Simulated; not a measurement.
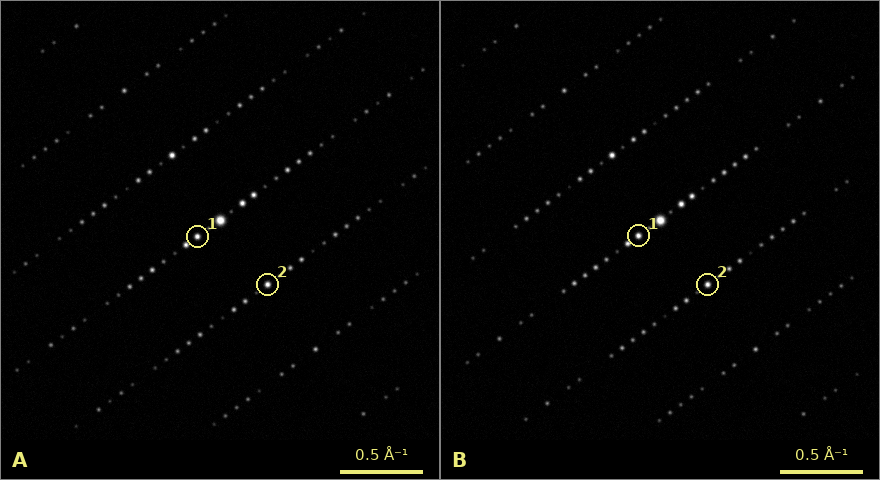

Kinematic electron diffraction patterns (200 kV, B = 0.5 Å², same scale) along [1-10] of the run's own cell, for the start and the end of one relaxation of Ge3Br2 with the program, DFT PBE, scalar-relativistic, plane waves, PAW. k mesh 12×12×4. The start is a generated model structure, and the relaxation ends in the nearest stationary point of its symmetry, not necessarily the ground state. Spot 1 is 0 0 -2 and spot 2 is 1 1 0 in both.

Start structure:

```
CELL_PARAMETERS angstrom
4.05424 0.00000 0.00000
-2.02712 3.51107 0.00000
0.00000 0.00000 11.62334
ATOMIC_POSITIONS crystal
Ge 0.00000 0.00000 0.00000
Ge 0.33333 0.66667 0.52934
Ge 0.66667 0.33333 0.47066
Br 0.33333 0.66667 0.13887
Br 0.66667 0.33333 0.86113
```

Question: Which pattern belongs to the start structure, and which to the relaxed one?

Answer: A is the start: its cell gives d(1) = 5.812 Å, d(2) = 2.027 Å and an angle of 90.0°. B is the relaxed structure, with d(1) = 6.122 Å (+5.3 %), d(2) = 2.026 Å (-0.1 %) and 90.0°.

Question: Name reflections whose intensity changes strongly on relaxation.

Answer: 0 0 5 goes from 4.6 to 11 % of the strongest spot.

Question: Summarise the relaxation behind the change.

Answer: The volume changed by +5.2 % to 34.81 Å³ an atom; with the mean shift removed, the atoms moved by up to 0.08 Å relative to the cell; the space group stayed P-3m1 (No. 164); the free energy fell by 1.1 meV an atom. Relaxed cell: a = 4.052 Å, b = 4.052 Å, c = 12.243 Å, α = 90.00°, β = 90.00°, γ = 120.00°.

The PBE cell relaxation behind this (5 atoms in its input) took 2.3 min (wall time) on one thread of Arm Neoverse V1, with a peak memory of 0.6 GiB. The command was `dft run input.yaml --threads 1 --pin off --max-ram 2560MiB --backend cpu --events-out ev --progress --plain --runs-dir out`. The host was shared with other jobs. The program was a development build.
